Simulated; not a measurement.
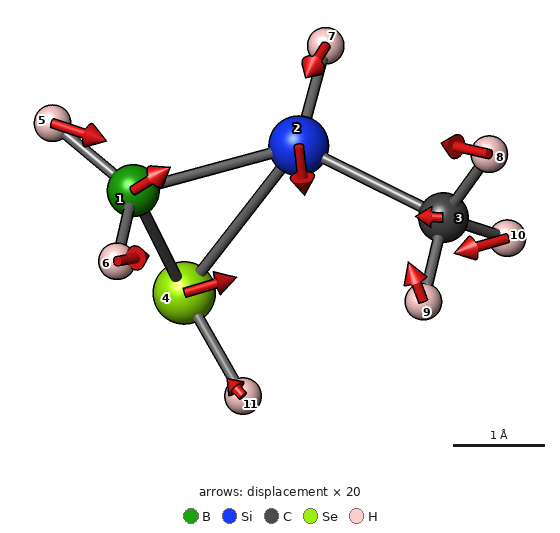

A relaxation of CH₇BSeSi. The starting structure is drawn; red arrows show the displacements, magnified 20 times. The two geometries are superimposed by the best rigid fit.

The picture is a ball-and-stick view, seen at a tilt.

The start comes from PBE-D4/def2-SVP.

Theory: RKS PBE0-D4/def2-TZVP.

Input file:
```yaml
crystal:
  periodic: [false, false, false]
  atoms:
    - {symbol: B, position_ang: [-1.334159, 1.071874, -0.566682]}
    - {symbol: Si, position_ang: [0.529719, 0.525982, -0.270610]}
    - {symbol: C, position_ang: [1.176079, -0.553949, 1.138982]}
    - {symbol: Se, position_ang: [-0.940236, -0.793711, -1.701746]}
    - {symbol: H, position_ang: [-1.526588, 1.916986, -1.421868]}
    - {symbol: H, position_ang: [-2.172546, 0.851491, 0.286133]}
    - {symbol: H, position_ang: [1.654901, 0.940662, -1.182265]}
    - {symbol: H, position_ang: [1.737678, 0.082799, 1.856360]}
    - {symbol: H, position_ang: [0.332303, -1.014580, 1.691397]}
    - {symbol: H, position_ang: [1.861090, -1.349452, 0.784463]}
    - {symbol: H, position_ang: [-1.252841, -1.735101, -0.593565]}
basis:
  gaussian: {orbitals: def2-TZVP}
hamiltonian: {xc: pbe0, dispersion: d4}
relax: {f_tol: 0.005, max_steps: 150}
```

Launched with:
```bash
dft run in.yaml --threads 4 --pin off --events-out ev --progress --plain --max-ram 10444MiB
```

Question: What did the optimiser do to the structure, and how much energy did it gain?

Answer: H8 moves most after the best rigid fit: 0.038 Å. Largest moves by element: H 0.038 Å, Si 0.032 Å, Se 0.031 Å, B 0.029 Å, C 0.016 Å. Among the contacts that change: Si2–Se4 2.439 → 2.395 Å, Si2–C3 1.890 → 1.866 Å, B1–H5 1.218 → 1.197 Å, B1–Se4 2.219 → 2.239 Å. Over 5 accepted moves (8 points after the start) the energy falls by 1.05 kcal/mol. Largest force component: 0.44 eV/Å at the start, 0.0021 eV/Å at the end. The line search rejected the trial steps at points 3, 5, 7 of the run, counted from 0. Cost: 33 s on 4 threads of Arm Neoverse V2 (shared host).
